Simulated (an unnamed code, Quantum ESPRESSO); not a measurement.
# blue phosphorene, 1 layer: the energy at a withheld member of a series

How the rows were computed: Quantum ESPRESSO 7.5, PBE, GBRV ultrasoft. Cell and atoms are first relaxed; each strained cell is then held and the atoms relax in it. A periodic run with 15 Å of vacuum in the starting cell gives the vacuum levels, and bands follow along a path. The series steps biaxial strain. Energies count from the lowest.

| biaxial strain | energy (eV) |
| --- | --- |
| -4 % | 0.0883 |
| -3 % | 0.0487 |
| -2 % | 0.0213 |
| -1 % | 0.0053 |
| 0 % | 0.0000 |
| 1 % | 0.0047 |
| 2 % | 0.0187 |
| 3 % | 0.0415 |

One more run was made and is withheld. What is the energy at 4 %?

**Fit.** The rows at 2 % and 3 % give a slope of (0.0415 − (0.0187))/(3 − (2)) = 0.0228, so a straight line gives 0.0643 eV. A parabola through these and the row at 1 % gives 0.0731 eV.

What the calculation gave: 0.0724 eV. The line misses by −0.0081 and the parabola by +0.0007 eV. The parabola does better.

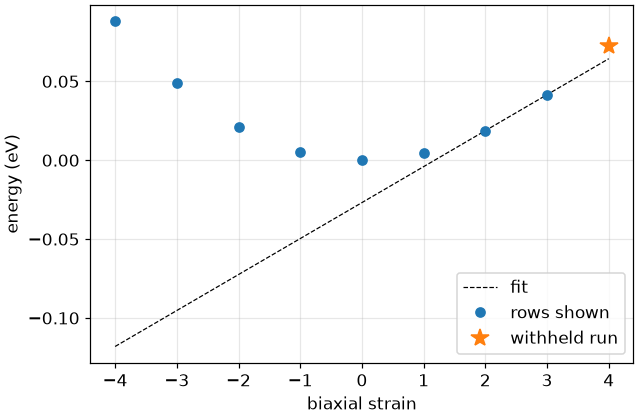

The rows shown, the fit and the withheld run.

**Limits.** Semilocal gaps are too small; the 1×1 cell can't ripple over many cells under compression as a free sheet would. No spin-orbit coupling.

Wall times in the study that this comes from, which may hold more runs than are used here (PBE, P, 2 atoms), all on 4 MPI ranks of Arm Neoverse V1, shared host:

| program | run | k-mesh | cutoff | runs | wall time |
| --- | --- | --- | --- | --- | --- |
| Quantum ESPRESSO's pw.x | relaxation of atoms | 12×12×1 | 50 Ry | 9 | 8.9 to 21 s each |
| Quantum ESPRESSO's pw.x | SCF | 12×12×1 | 40 Ry | 9 | 4.7 to 5.7 s each |
| Quantum ESPRESSO's pp.x | post-processing | – | – | 9 | 0.76 to 0.8 s each |
| Quantum ESPRESSO's pw.x | bands at fixed density | – | 40 Ry | 9 | 11 to 12 s each |

Each time is that of one step. Some steps read the files of earlier runs, which need not all be listed here.
